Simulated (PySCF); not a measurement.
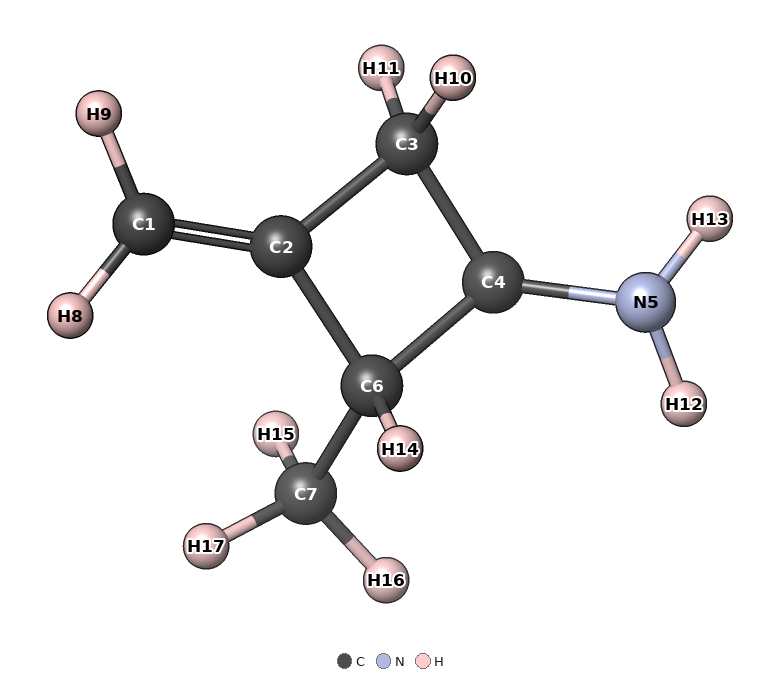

State: neutral, doublet. The geometry was computed by an optimisation with GFN2-xTB. No frequency run is at hand to confirm it as a minimum. Level of theory: UKS B3LYP, pcH-1 on C H N, non-relativistic (PySCF 2.14.0).

Give the isotropic hyperfine couplings (Fermi-contact term alone) of C1, C2, C3, C4, N5, C6, C7, H8, H9, H10, H11, H12, H13, H14, H15, H16, H17.

| atom | isotope | a_iso (MHz) |
| --- | --- | --- |
| C1 | 13C | 6.9 |
| C2 | 13C | 8.8 |
| C3 | 13C | −6.0 |
| C4 | 13C | 165.0 |
| N5 | 14N | 6.4 |
| C6 | 13C | −4.1 |
| C7 | 13C | 55.2 |
| H8 | 1H | 0.4 |
| H9 | 1H | 0.7 |
| H10 | 1H | 70.6 |
| H11 | 1H | 78.5 |
| H12 | 1H | 9.6 |
| H13 | 1H | 7.6 |
| H14 | 1H | 59.1 |
| H15 | 1H | −1.9 |
| H16 | 1H | −1.9 |
| H17 | 1H | 0.8 |

Run time: the PySCF run behind this (17 atoms in its input) took 69 s of wall time on one thread of Arm Neoverse V1, with a peak memory of 1 GiB. The host was shared with other jobs.
